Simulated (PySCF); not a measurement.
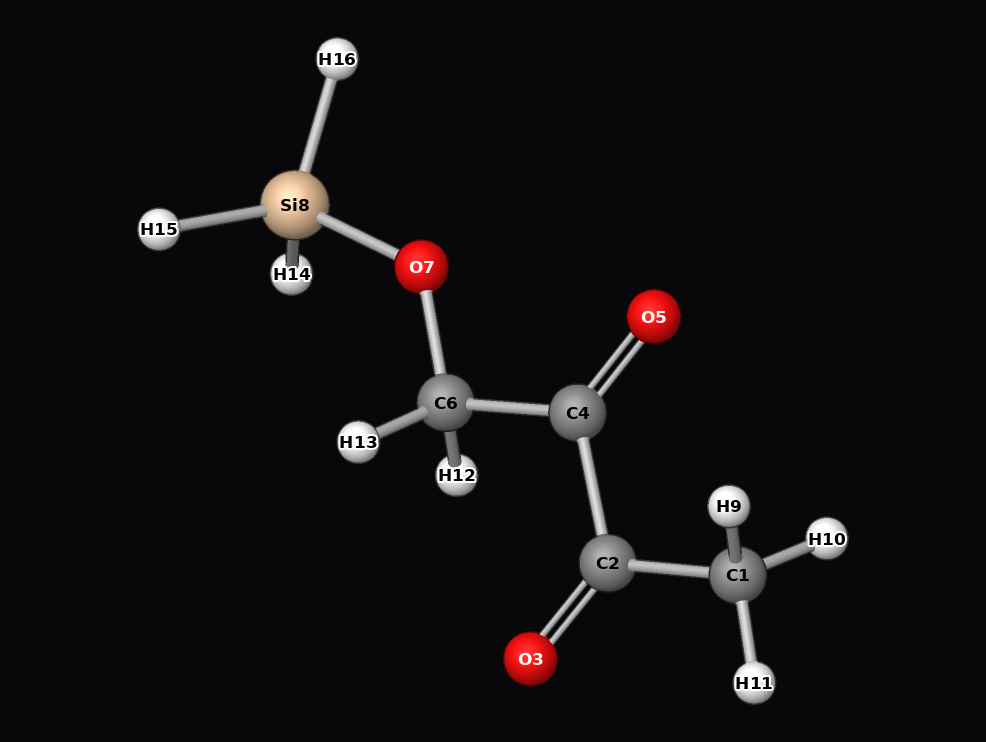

The questions are on isotropic NMR shieldings of the H atoms. Computed geometry: GFN2-xTB optimisation. No frequency run is at hand to confirm it as a minimum. Method: GIAO PBE0/pcSseg-1 NMR shielding, non-relativistic, gas phase (PySCF 2.14.0).

Q: Which H atom is the most shielded (lowest chemical shift)?

A: H11 (29.80 ppm).

Q: Which H atom is the least shielded (highest chemical shift)?

A: H12, H13 (26.70 ppm).

Q: How wide is the range of H shifts?

A: 3.10 ppm.

Give the isotropic NMR shieldings of the H atoms atom by atom.

| atom | σ (ppm) |
| --- | --- |
| H9 | 28.98 |
| H10 | 28.96 |
| H11 | 29.80 |
| H12 | 26.70 |
| H13 | 26.70 |
| H14 | 26.78 |
| H15 | 26.78 |
| H16 | 26.74 |

The geometry is semi-empirical. Around Si such bond lengths and angles can be off by a tenth of an ångström or more and by several degrees, and values that hang on the shape move with them.

Timing: the PBE0/pcSseg-1 NMR shielding run behind this (16 atoms in its input) took 57 s on one thread of Arm Neoverse N1, with a peak memory of 0.82 GiB. The host was shared with other jobs.
